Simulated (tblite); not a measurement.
## Frequency calculation of C₆H₁₃AlB₂

C₆H₁₃AlB₂, computed with GFN2-xTB harmonic vibrations, gas phase (tblite 0.8.0).

It belongs to a series of runs on one base structure; here: H on C replaced by ethynyl.

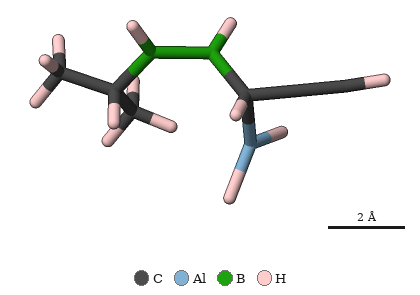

*The structure as given in the input (stick view, seen at a tilt). Sticks mark near contacts.*

Bond lengths as drawn: Al–C 2.04 Å, Al–H 1.54 to 1.55 Å, B–B 1.64 Å, B–C 1.54 to 1.60 Å, B–H 1.18 Å, C–C 1.21 to 1.53 Å and C–H 1.05 to 1.11 Å.

Input file:
```
{"job": {"kind": "ir", "xc": "GFN2-xTB", "basis": "xTB"}, "charge": 0, "multiplicity": 1}
C      4.331880     0.927750     0.168419
C      3.165351     0.796508     0.450293
C      1.761540     0.612649     0.738657
Al     1.994566    -1.275289     0.010304
B      0.706540     1.237401    -0.192956
B     -0.871879     1.287806     0.236532
C     -1.745537    -0.047102     0.210611
C     -1.238356    -1.146753    -0.726160
C     -3.243505     0.168666    -0.040911
H      5.339249     1.140520    -0.037542
H      1.576566     0.615879     1.818171
H      1.614104    -2.506422     0.874201
H      2.742235    -1.579270    -1.303874
H      1.086907     1.576501    -1.259694
H     -1.434802     2.242024     0.632163
H     -1.642082    -0.427806     1.239562
H     -0.171619    -1.368971    -0.535453
H     -1.329539    -0.835614    -1.765494
H     -1.799465    -2.071764    -0.595719
H     -3.796473    -0.764707     0.061802
H     -3.651359     0.889038     0.663320
H     -3.404732     0.548342    -1.047865
```

The first line tells a small driver script what to run in tblite; the rest is the geometry in Å.

Launch command:
```bash
OMP_NUM_THREADS=1 python <driver script> task.json out
```

The program's output:
```
mode    cm-1     km/mol
  1     -32.6      0.30
  2      36.3      0.27
  3      50.5      0.09
  4      73.4      1.56
  5      97.5      8.35
  6     136.7      0.09
  7     167.8      1.15
  8     188.2      1.74
  9     204.2      2.89
 10     219.6      0.28
 11     255.7      0.36
 12     323.6      8.13
 13     332.9      5.14
 14     369.9     18.71
 15     396.4      1.46
 16     402.9     33.39
 17     444.4      8.14
 18     528.1     79.03
 19     540.7    292.01
 20     596.8     42.78
 21     641.5     24.37
 22     667.4     68.67
 23     684.4     22.34
 24     755.6     37.19
 25     771.8    462.81
 26     781.9     72.08
 27     854.1     46.69
 28     929.9      2.80
 29     947.2      1.08
 30     955.1      7.09
 31     981.8      3.69
 32     985.1      3.28
 33     999.4     15.87
 34    1037.5     53.21
 35    1091.0     15.75
 36    1145.8      3.92
 37    1181.5      4.98
 38    1220.7     48.38
 39    1253.8      1.18
 40    1275.7      1.00
 41    1386.1      0.66
 42    1415.0      0.32
 43    1456.2      0.47
 44    1488.7      0.55
 45    1504.9      2.60
 46    1510.1      1.82
 47    1759.5    405.23
 48    1798.2    242.93
 49    2193.7     59.57
 50    2525.9    112.12
 51    2587.2    158.97
 52    2789.1    296.43
 53    2855.4     41.25
 54    2886.3     28.64
 55    3000.5      6.87
 56    3004.8     84.58
 57    3019.8     11.72
 58    3030.1     53.14
 59    3044.6     37.52
 60    3379.1      8.76
```

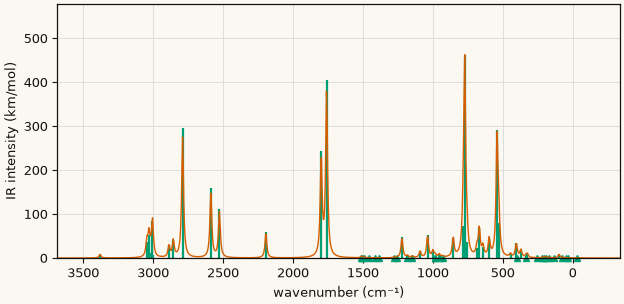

*Harmonic infrared spectrum, unscaled: sticks (degenerate modes added up, dark ones marked on the axis) with a Lorentzian envelope of 16 cm⁻¹ full width, scaled to the tallest stick; imaginary modes are drawn at negative wavenumbers.*

60 modes from 33i to 3379 cm⁻¹, 1 imaginary beyond 8i (33i cm⁻¹): not a clean minimum; so soft a mode can be a shallow saddle, an incomplete relaxation or noise of the force constants. The strongest line is at 772 cm⁻¹ (463 km/mol).

Key numbers:

```csv
quantity,value
outcome,converged
total energy,−623.0038 eV
zero-point energy,101.7310 kcal/mol
hardware,"1 CPU thread, shared host"
wall time,1.8 s
peak memory,0.18 GiB
```

Hardware: one thread of Arm Neoverse N1. The machine was shared with other jobs.
